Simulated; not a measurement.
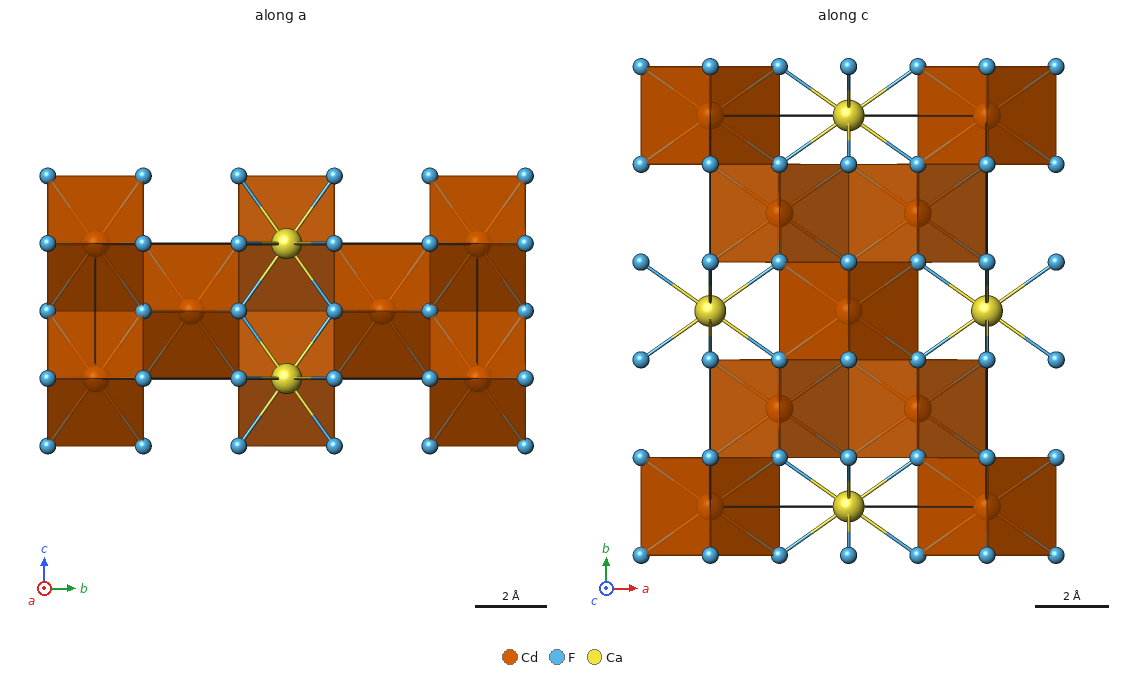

Structure drawing (polyhedral), viewed along the a axis and along the c axis. The outline marks the conventional unit cell. Some atoms of the next cells are drawn as well.

CaCd₃F₈, space group Cmmm (No. 65), a = 7.64 Å, b = 10.79 Å, c = 3.81 Å, α = 90.00°, β = 90.00°, γ = 90.00°.

Setup: DFT, PBEsol, plane waves, PAW; a basis cut at 420 eV, k-points about 0.27 Å⁻¹ apart, no spin polarisation.

### Metal or not?

An insulator at this level, with a gap of 3.52 eV, indirect; the smallest direct gap is 3.65 eV.

### What is the electronic dielectric constant?

ε∞ averages 2.7.

It derives from a structure type filled with these elements by a generator (whether the compound takes this form wasn't checked). Earlier steps of the study may have refined or changed the cell and positions. An electronic-structure calculation with the program was run on it.

Timing: the PBEsol phonon run behind this took 84 s of wall time on one NVIDIA H100 GPU, with 2 threads of AMD EPYC 7R13 (Zen 3). The host was shared with other jobs. The program was a development build.
